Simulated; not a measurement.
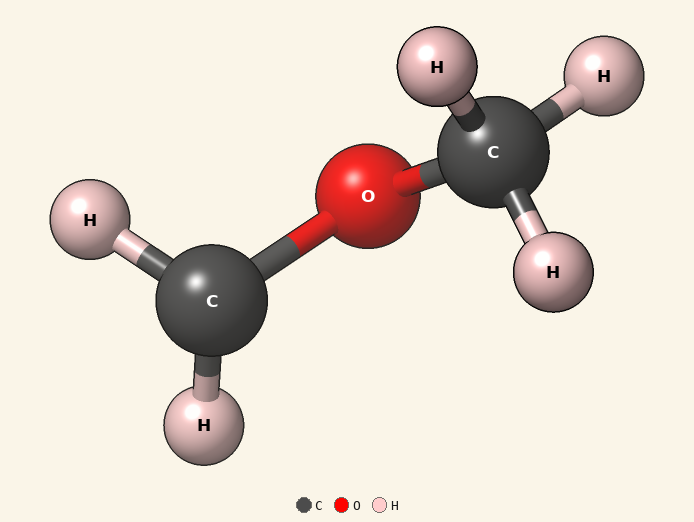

The structure as it stands in the input.

Input:

```yaml
crystal:
  periodic: [false, false, false]
  atoms:
    - {symbol: C, position_ang: [-1.059290, 0.709970, -0.412560]}
    - {symbol: O, position_ang: [0.250020, -0.051170, -0.658390]}
    - {symbol: C, position_ang: [0.738580, -0.533880, 0.525560]}
    - {symbol: H, position_ang: [-1.761400, 0.212530, -1.154410]}
    - {symbol: H, position_ang: [-0.846530, 1.708590, -0.911070]}
    - {symbol: H, position_ang: [0.949500, 0.267150, 1.262520]}
    - {symbol: H, position_ang: [1.684770, -1.069560, 0.327350]}
    - {symbol: H, position_ang: [0.044350, -1.243620, 1.021010]}
basis:
  gaussian: {orbitals: def2-SVP}
total_charge: -1
hamiltonian: {xc: {name: BLYP}, dispersion: d4}
md: {n_steps: 60, timestep: 0.5, temperature: 700, ensemble: nve, seed: 756, initial_velocities: maxwell_boltzmann}
```

Command:

```sh
dft run in.yaml --threads 2 --pin off --events-out ev --progress --plain --max-ram 3481MiB
```

Output (its end):

```
mean field -4194.38528456 eV, -154.1408161512 hartree, gradient 2.6e-5 eV, S^2 0.000000; 1 other end points of the search recorded, 0 dependent functions left out
the calculation of the forces begins
reference -4194.38563146 eV, -154.1408288993 hartree; 13, 13 occupied and 54, 54 virtual orbitals, 749 factors
md step    60: t =    30.00 fs  T =   478.5 K  F+E_penalty+E_count = -4194.65212518 eV  E_kin = 0.371100 eV  conserved = -4194.28102539 eV  (28 SCF iters, 3 dispersion substeps)
Total energy: -4194.65247207 eV, -154.1506351110 hartree
Atom 0 at    -1.070966     0.720511    -0.418343 Å, force     0.079648     1.452043    -0.734269 eV/Å
Atom 1 at     0.279878    -0.011935    -0.654182 Å, force    -0.633184     0.146552     0.166797 eV/Å
Atom 2 at     0.729197    -0.554645     0.522829 Å, force     0.903878    -0.974057     1.221490 eV/Å
Atom 3 at    -1.857402     0.105919    -0.970882 Å, force     0.232121    -0.490309    -0.052432 eV/Å
Atom 4 at    -1.033807     1.607856    -1.250538 Å, force     0.277264    -1.021625     1.032836 eV/Å
Atom 5 at     1.076823     0.158486     1.411889 Å, force    -0.439689    -0.318008    -1.141825 eV/Å
Atom 6 at     1.652864    -1.228924     0.294549 Å, force    -0.651160     0.644909     0.123253 eV/Å
Atom 7 at     0.009251    -1.269169     1.095044 Å, force     0.231124     0.560495    -0.615851 eV/Å
Dipole moment:     0.562686    -0.494102     0.033287 e Å
```

Self-consistency was reached.

Time and hardware: the run behind this (8 atoms in its input) took 40 s on 2 threads of Arm Neoverse V2. The host was shared, and the program was a development build.
